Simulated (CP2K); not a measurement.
# C2H7BO (SMILES BCOC), step by step

We compute a structure relaxation (PM6), then the harmonic vibrations of C2H7BO. 

The calculation is run with CP2K 2026.2.

4 further runs of the same task are left out: 2 that didn't finish, 2 set aside as unsound or not needed.

### Step 1. Starting point

The species is C2H7BO (11 atoms), meant as a singlet with charge 0. SMILES: `BCOC`. The coordinates come from a GFN2-xTB relaxation. This is one conformer, not always the lowest. The run starts from this shape.

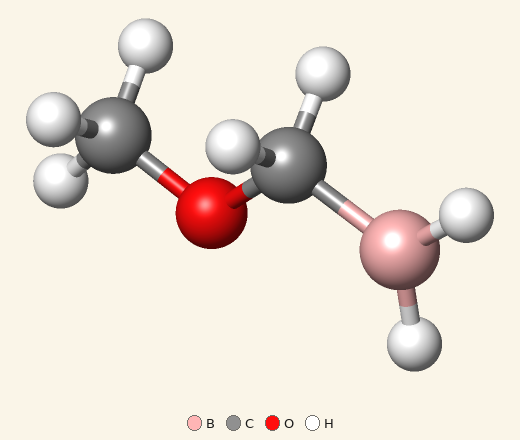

Viewed from a chosen angle; boron pink, carbon grey, oxygen red, hydrogen white.

### Step 2. A geometry optimisation at PM6 (run 1)

mol.inp

```
&GLOBAL
  PROJECT mol
  RUN_TYPE GEO_OPT
  PRINT_LEVEL LOW
&END GLOBAL

&MOTION
  &GEO_OPT
    OPTIMIZER BFGS
    MAX_ITER 100
    MAX_FORCE 1.0E-04
    RMS_FORCE 6.7E-05
  &END GEO_OPT
  &PRINT
    &TRAJECTORY
      &EACH
        GEO_OPT 1
      &END EACH
    &END TRAJECTORY
    &FORCES ON
      &EACH
        GEO_OPT 1
      &END EACH
    &END FORCES
    &RESTART OFF
    &END RESTART
    &RESTART_HISTORY OFF
    &END RESTART_HISTORY
  &END PRINT
&END MOTION

&FORCE_EVAL
  METHOD Quickstep
  &DFT
    CHARGE 0
    MULTIPLICITY 1
    &QS
      METHOD PM6
      EPS_DEFAULT 1.0E-10
      &SE
        &COULOMB
          CUTOFF [angstrom] 50
          RC_RANGE [angstrom] 0
        &END COULOMB
        &EXCHANGE
          CUTOFF [angstrom] 50
          RC_RANGE [angstrom] 0
        &END EXCHANGE
      &END SE
    &END QS
    &POISSON
      PERIODIC NONE
      POISSON_SOLVER ANALYTIC
    &END POISSON
    &SCF
      SCF_GUESS ATOMIC
      EPS_SCF 1.0E-07
      MAX_SCF 80
      ADDED_MOS 8
      &DIAGONALIZATION
        ALGORITHM STANDARD
      &END DIAGONALIZATION
      &MIXING
        METHOD DIRECT_P_MIXING
        ALPHA 0.4
      &END MIXING
    &END SCF
    &PRINT
      &MOMENTS
        PERIODIC F
        REFERENCE COM
        MAX_MOMENT 1
      &END MOMENTS
      &MULLIKEN OFF
      &END MULLIKEN
      &HIRSHFELD OFF
      &END HIRSHFELD
    &END PRINT
  &END DFT
  &SUBSYS
    &CELL
      ABC [angstrom] 20.7 19.9 18.7
      PERIODIC NONE
    &END CELL
    &COORD
      B     -1.443830     1.358540    -0.472670
      C     -0.543570     0.251730     0.180630
      O      0.635120    -0.050640    -0.544650
      C      1.416770    -1.043380     0.061260
      H     -1.129950     1.870020    -1.470320
      H     -2.429140     1.649750     0.081220
      H     -0.271530     0.557770     1.208260
      H     -1.135680    -0.672580     0.316400
      H      1.747090    -0.739320     1.064060
      H      2.287860    -1.191330    -0.574320
      H      0.866870    -1.990550     0.150100
    &END COORD
    &TOPOLOGY
      &CENTER_COORDINATES
      &END CENTER_COORDINATES
    &END TOPOLOGY
  &END SUBSYS
&END FORCE_EVAL
```

Started as:

```sh
$ OMP_NUM_THREADS=1 cp2k.psmp -i mol.inp -o mol.out
```

Log:

```text
CP2K| version string:                                       CP2K version 2026.2
[...]
 GLOBAL| Method name                                                        CP2K
[...]
 GLOBAL| Run type                                                        GEO_OPT
[...]
                             - Atoms:                                         11
[...]
                             - Spherical basis functions:                     23
[...]
 Number of electrons:                                                         24
[...]
     1 P_Mix/Diag. 0.40E+00    0.0     0.74266681       -18.7598781021 -1.88E+01
[...]
  *** SCF run converged in    19 steps ***
[...]
 ENERGY| Total FORCE_EVAL ( QS ) energy [hartree]            -25.201836357754921
[...]
 OPT| Step number                                                              0
[...]
 OPT| Total energy [hartree]                                      -25.2018363578
[...]
 OPT| Step number                                                             11
[...]
 OPT| Total energy [hartree]                                      -25.2060157638
[...]
 OPT| Step number                                                             12
[...]
 OPT| Total energy [hartree]                                      -25.2060162131
[...]
 ***                    GEOMETRY OPTIMIZATION COMPLETED                      ***
[...]
     8 DIIS/Diag.  0.82E-07    0.0     0.00000006       -25.2060162131 -1.42E-13
  *** SCF run converged in     8 steps ***
  Core-core repulsion energy [eV]:                           1525.93565987369493
  Core Hamiltonian energy [eV]:                             -1096.20188186730570
  Two-electron integral energy [eV]:                        -2231.24872134950374
  Electronic energy [eV]:                                   -2211.82624254205757
  Total energy [eV]:                                         -685.89058266836253
  Atomic reference energy [eV]:                               684.89947599200650
  Heat of formation [kcal/mol]:                               -22.85546472745719
[...]
 SE_DIPOLE| Moment [Debye]          0.42275780       0.89613745      -1.63861355
 SE_DIPOLE| Derivative [a.u.]       0.00000000       0.00000000       0.00000000
 ENERGY| Total FORCE_EVAL ( QS ) energy [hartree]            -25.206016213067549
[...]
```

It took 0.76 s on 1 thread of Arm Neoverse N1, shared host; peak memory 0.14 GiB.

Steps, from the record of the run:

```csv
step,energy from the first frame kept (eV),largest force (eV/Å)
1,0.0000,0.7563
2,-0.0122,0.1732
3,-0.0193,0.1178
4,-0.0241,0.1950
5,-0.0318,0.2473
6,-0.0384,0.2195
7,-0.0415,0.1189
8,-0.0423,0.0430
9,-0.0425,0.0241
10,-0.0426,0.0194
11,-0.0426,0.0123
12,-0.0426,0.0068
13,-0.0426,0.0068
```

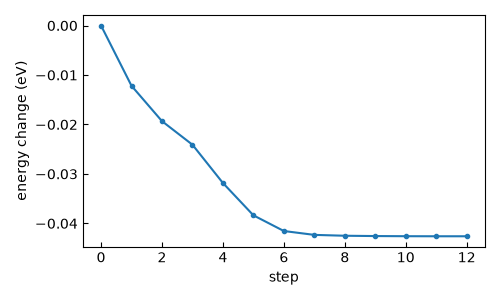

Energy along the run.

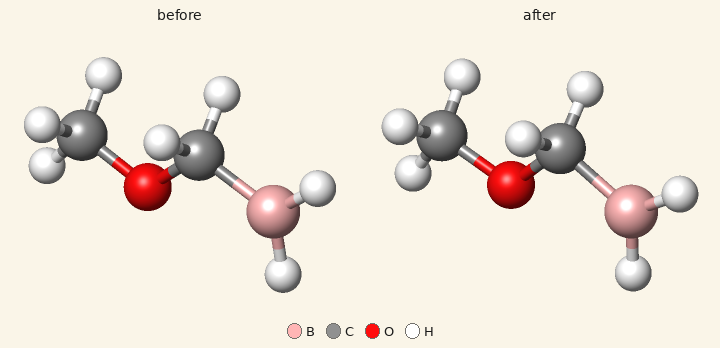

Before and after, at one scale.

After the run. Bond lengths: B1–C2 1.571 Å, C2–O3 1.439 Å, O3–C4 1.440 Å, B1–H5 1.182 Å, B1–H6 1.183 Å, C2–H7 1.102 Å, C2–H8 1.102 Å, C4–H9 1.093 Å, C4–H10 1.097 Å, C4–H11 1.093 Å. Some angles: B1–C2–O3 105.4°, C2–O3–C4 113.9°, B1–C2–H7 110.8°, B1–C2–H8 110.8°, O3–C2–H7 110.4°, O3–C2–H8 110.4°, C2–B1–H5 119.0°, C2–B1–H6 117.3°, O3–C4–H9 110.7°, O3–C4–H10 102.6°.

### Step 3. Vibrational wavenumbers at PM6 (run 2)

molecule.inp

```
&GLOBAL
    PROJECT_NAME molecule
    RUN_TYPE VIBRATIONAL_ANALYSIS
    PRINT_LEVEL LOW
&END
&FORCE_EVAL
    METHOD QS
    &DFT
        &QS
            METHOD PM6
            EPS_DEFAULT 1.0E-10
            &SE
                &COULOMB
                    CUTOFF [angstrom] 50
                    RC_RANGE [angstrom] 0
                &END
                &EXCHANGE
                    CUTOFF [angstrom] 50
                    RC_RANGE [angstrom] 0
                &END
            &END
        &END
        &POISSON
            PERIODIC NONE
            POISSON_SOLVER ANALYTIC
        &END
        &SCF
            SCF_GUESS ATOMIC
            EPS_SCF 1.0E-08
            MAX_SCF 80
            ADDED_MOS 8
            &DIAGONALIZATION
                ALGORITHM STANDARD
            &END
            &MIXING
                METHOD DIRECT_P_MIXING
                ALPHA 0.4
            &END
        &END
        &PRINT
            &MOMENTS
                PERIODIC F
                REFERENCE COM
                MAX_MOMENT 1
            &END
            &MULLIKEN OFF
            &END
            &HIRSHFELD OFF
            &END
        &END
    &END
    &SUBSYS
        &CELL
            ABC 20.7 19.8 18.8
            PERIODIC NONE
        &END
        &COORD
            B      9.017104    11.348716     9.000197
            C      9.806775    10.231463     9.772022
            O     10.982556     9.978698     8.981960
            C     11.848080     8.967897     9.531152
            H      9.463097    11.770939     7.990235
            H      7.998791    11.718829     9.474653
            H     10.089164    10.576548    10.780268
            H      9.201268     9.314731     9.862969
            H     12.224062     9.271430    10.511740
            H     12.663746     8.928082     8.799317
            H     11.332397     8.005586     9.586804
        &END
        &TOPOLOGY
            &CENTER_COORDINATES
            &END
        &END
    &END
&END
&VIBRATIONAL_ANALYSIS
    DX 0.005
    INTENSITIES T
    NPROC_REP 1
    &PRINT
        &PROGRAM_RUN_INFO ON
        &END
    &END
&END
```

Started as:

```sh
$ OMP_NUM_THREADS=1 cp2k.psmp -i molecule.inp > molecule.out 2>&1
```

Log:

```text
CP2K| version string:                                       CP2K version 2026.2
[...]
 GLOBAL| Method name                                                        CP2K
[...]
 GLOBAL| Run type                                           VIBRATIONAL_ANALYSIS
[...]
                             - Atoms:                                         11
[...]
                             - Spherical basis functions:                     23
[...]
  Dipole moment [Debye]
    X=    0.00159890 Y=   -0.00175260 Z=   -0.00652171     Total=     0.00693980
 VIB|
[...]
 VIB|Frequency (cm^-1)  8.1496777781E+01    1.5512920109E+02    2.2506772962E+02
 VIB|IR int (KM/Mole)   4.5483299869E+00    6.6973715643E+00    8.2529068969E+00
[...]
 VIB|Frequency (cm^-1)  2.6754049922E+03    2.6869083441E+03    2.7010586717E+03
 VIB|IR int (KM/Mole)   2.3860433264E+01    4.5560353568E+01    3.3644975775E+01
[...]
 VIB|Frequency (cm^-1)  2.7596545904E+03    2.8568424780E+03    2.9616997286E+03
 VIB|IR int (KM/Mole)   1.5862628153E+01    1.8648802532E+00    1.7161328265E+00
[...]
```

It took 2.9 s on 1 thread of Arm Neoverse N1, shared host; peak memory 0.14 GiB.

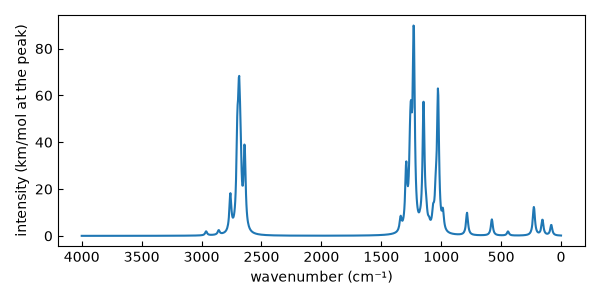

Harmonic infrared spectrum, unscaled, lines broadened by 10 cm⁻¹.

### Step 4. What came out

| quantity | value |
| --- | --- |
| run 1, PM6: total energy at the end | -25.20602 Eh |
| run 1, PM6: dipole moment | 1.91 D |
| run 1, PM6: heat of formation | -22.9 kcal/mol |
| run 2, PM6: lowest harmonic wavenumber | 81 cm⁻¹ |
| run 2, PM6: highest harmonic wavenumber | 2962 cm⁻¹ |
| run 2, PM6: zero-point energy | 220.3 kJ/mol |

What this shows: The optimisation (run 1, PM6) took 12 steps. All 27 modes (run 2, PM6) are real, so the shape is a minimum at this level.
